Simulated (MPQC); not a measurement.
# NOF (nitrosyl fluoride): HF/aug-cc-pCVDZ

What is the vertical electron affinity of NOF (nitrosyl fluoride) at HF/aug-cc-pCVDZ? 

Program for the calculation: MPQC 2.3.1.

3 further runs of the same task are left out: 3 set aside as unsound or not needed.

## (1) The structure to begin with

NOF has 3 atoms, charge 0, and is taken as a singlet. As SMILES, `O=NF`. The coordinates come from a GFN2-xTB relaxation.

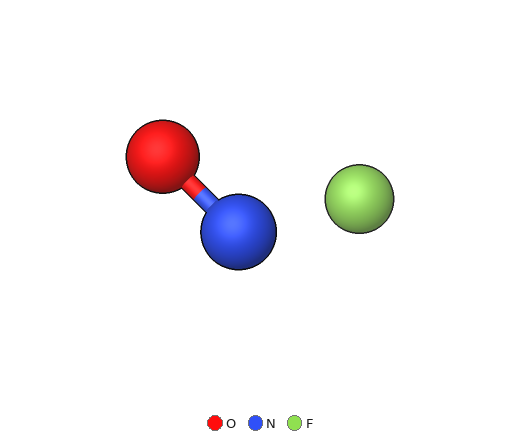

The structure, seen from a chosen angle (oxygen red, nitrogen blue, fluorine green).

## (2) The energy at HF/aug-cc-pCVDZ

File job.in:

```
% FNO RHF
basis: aug-cc-pCVDZ
method: RHF
memory: 1000000000
optimize: no
molecule:
  O      0.881240     0.243070     0.511850
  N      0.147270    -0.481640     0.029090
  F     -1.028520     0.238580    -0.540950
symmetry: auto
checkpoint: no
```

Run with:

```sh
$ mpqc job.in > job.out
```

The log of the run (excerpt; [...] marks lines left out):

```text
MPQC: Massively Parallel Quantum Chemistry
[...]
      CLSCF::init: total charge = 0
[...]
      nbasis = 15
[...]
      iter     1 energy = -224.7310356312 delta = 5.87792e-01
[...]
  LUMO is     3  A" =   0.045721
  total scf energy = -228.6557460215
Value of the MolecularEnergy: -228.6557460215
[...]
      symmetry = cs
[...]
```

It took 9.9 s on 1 thread of Intel Xeon Platinum 8488C (Sapphire Rapids), shared host; peak memory 0.5 GiB.

## (3) The doublet anion

File job.in:

```
% job: FNO
symmetry: auto
checkpoint: no
basis: aug-cc-pCVDZ
charge: -1
molecule: (angstrom)
  O        0.881240       0.243070       0.511850
  N        0.147270      -0.481640       0.029090
  F       -1.028520       0.238580      -0.540950
multiplicity: 2
method: UHF
memory: 1000000000
```

Run with:

```sh
$ mpqc job.in > job.out
```

The log of the run (excerpt; [...] marks lines left out):

```text
MPQC: Massively Parallel Quantum Chemistry
[...]
      USCF::init: total charge = -1
[...]
      iter     1 energy = -224.5761550728 delta = 6.04258e-01
[...]
  <S^2>      = 0.757163
  total scf energy = -228.6743495139
Value of the MolecularEnergy: -228.6743495139
[...]
      symmetry = cs
[...]
      nbasis = 81
[...]
    nalpha = 13
    nbeta = 12
[...]
```

It took 15 s on 1 thread of Intel Xeon Platinum 8488C (Sapphire Rapids), shared host; peak memory 0.5 GiB.

## (4) Results

Level: HF/aug-cc-pCVDZ.

```
                                         quantity          value
                        singlet NOF: total energy  -228.65575 Eh
                         singlet NOF: HOMO energy      -14.11 eV
                         singlet NOF: LUMO energy        1.24 eV
                       singlet NOF: HOMO–LUMO gap       15.35 eV
                      doublet anion: total energy  -228.67435 Eh
                              doublet anion: ⟨S²⟩          0.757
vertical electron affinity (to the doublet anion)       0.506 eV
```

At fixed nuclei the extra electron is bound by 0.51 eV (11.7 kcal/mol).
